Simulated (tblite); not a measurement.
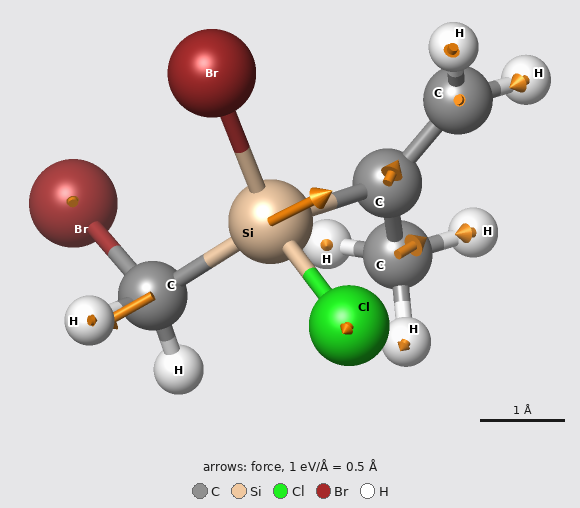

Starting geometry of C4H7Br2ClSi with the computed forces as orange arrows. A ball-and-stick model, seen from a free direction.

Computed with GFN2-xTB geometry optimisation, gas phase in tblite 0.8.0. 

Question: Is this structure relaxed? If not, where do the atoms go?

Answer: It isn't relaxed: the largest force vector, on the Si atom, is 1.95 eV/Å. The final displacements have little in common with the starting forces (cosine between the two patterns 0.06). The energy falls by 17.1 kJ/mol in 118 geometry steps. A Br atom moves most after the best rigid fit: 0.71 Å. By element the largest moves are Br 0.71 Å, Cl 0.68 Å, H 0.65 Å, C 0.42 Å, Si 0.27 Å. Among the contacts that change: C–Si 1.835 → 1.915 Å, C–H 1.109 → 1.087 Å, C–H 1.097 → 1.078 Å, C–Si 1.877 → 1.887 Å. Bond angles that change, for instance: C–Si–Cl 101.7° → 111.8°, Br–Si–C 110.7° → 106.3°, C–Si–C 116.1° → 112.8°. Among other motions, groups turn about C–Si by about 30°, C–Si by about 25°.

Timing: the GFN2-xTB geometry optimisation behind this (15 atoms in its input) took 2.2 s (wall time) on one thread of Arm Neoverse N1, with a peak memory of 0.18 GiB. The host was shared, so the time is rough.
